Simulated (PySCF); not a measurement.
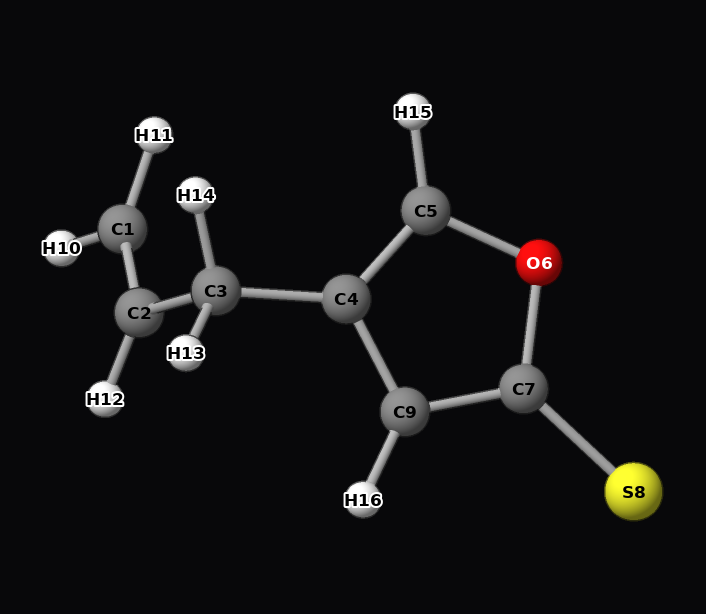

The questions are on isotropic NMR shieldings of the C atoms. Charge −1, singlet. Geometry: a frame of a GFN2-xTB molecular-dynamics simulation, not a minimum. Properties computed with GIAO PBE0/pcSseg-1 NMR shielding, non-relativistic, gas phase (PySCF 2.14.0).

List the isotropic NMR shieldings of the C atoms.

```csv
atom,σ (ppm)
C1,61.4
C2,29.4
C3,154.7
C4,52.9
C5,64.1
C7,−2.4
C9,76.0
```

The PBE0/pcSseg-1 NMR shielding run behind this (16 atoms in its input) took 2.1 min (wall time) on one thread (processor not recorded).
